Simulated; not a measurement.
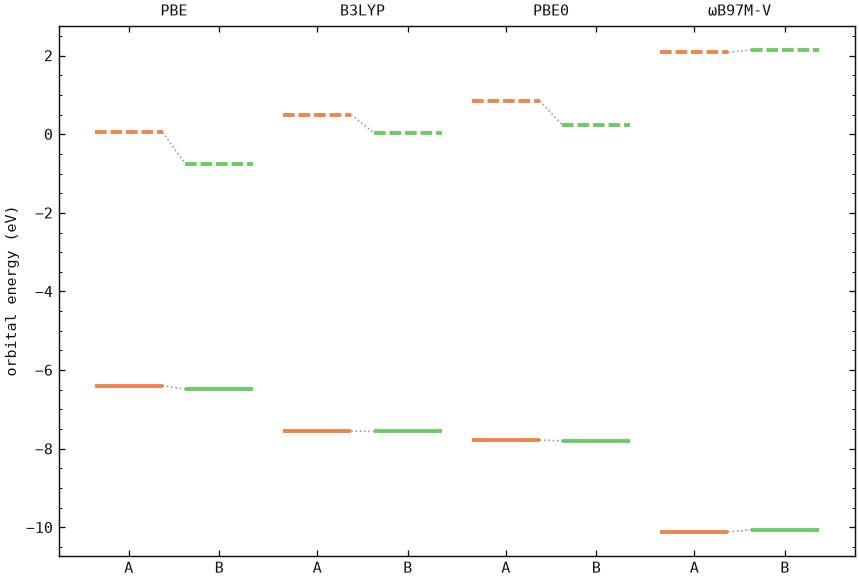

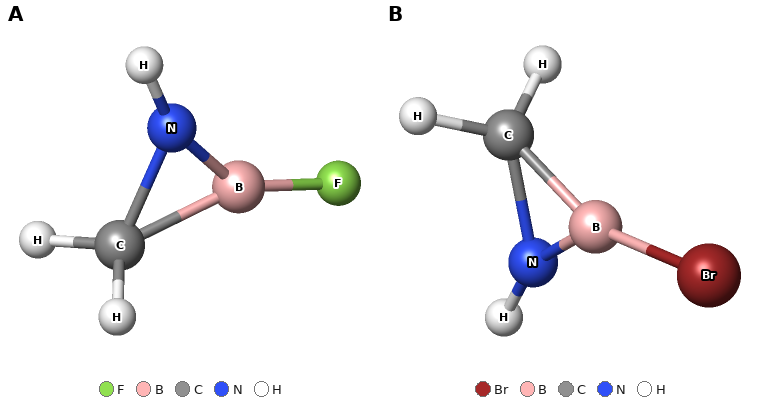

One change: A, CH₃BFN (SMILES FB1CN1), becomes B, CH₃BBrN (SMILES BrB1CN1). F on B is replaced by Br. HOMO (solid) and LUMO (dashed) computed in def2-TZVPP at PBE0-D4/def2-TZVP geometries, both minima by their frequencies, gas phase. Empty levels above zero depend strongly on the basis.

Q: What does the change do to HOMO and LUMO?

A: PBE: the HOMO falls by 0.09 eV, the LUMO falls by 0.80 eV, and the separation goes from 6.45 to 5.73 eV. B3LYP: the HOMO hardly moves, the LUMO falls by 0.46 eV, and the separation goes from 8.05 to 7.60 eV. PBE0: the HOMO falls by 0.02 eV, the LUMO falls by 0.61 eV, and the separation goes from 8.62 to 8.03 eV. ωB97M-V: the HOMO rises by 0.05 eV, the LUMO rises by 0.06 eV, and the separation goes from 12.20 to 12.20 eV.

Q: Do the functionals agree on the effect?

A: Not on every direction; the HOMO shift lies between −0.09 and 0.05 eV and the LUMO shift between −0.80 and 0.06 eV, while the separations themselves differ by up to 6.5 eV between functionals.
